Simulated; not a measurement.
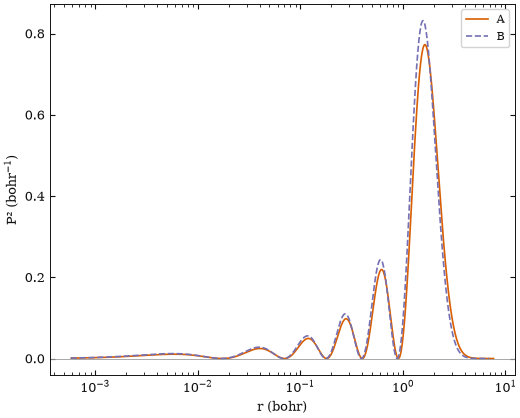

Two nuclei with the same 85 electrons, [Xe] 4f14 5d10 6s2 6p5 (high spin), were computed: Fr²⁺; Rn⁺. Level of theory: scalar-relativistic Kohn-Sham, BLYP, spin-polarised, spherical densities, finite nucleus. Computed with the in-house radial solver.

The plot shows P² of the 6s up orbital in both runs (large components where relativistic).

Q: Which curve belongs to which run?

Answer: A is Rn⁺ (⟨r⟩ = 1.84 bohr, eigenvalue −30.8 eV); B is Fr²⁺ (⟨r⟩ = 1.74 bohr, eigenvalue −43.9 eV). The larger nuclear charge pulls the orbital in.

Time and hardware: of two timed runs behind this, the shorter took 0.4 s of wall time and the longer 0.41 s, on one thread (processor not recorded).
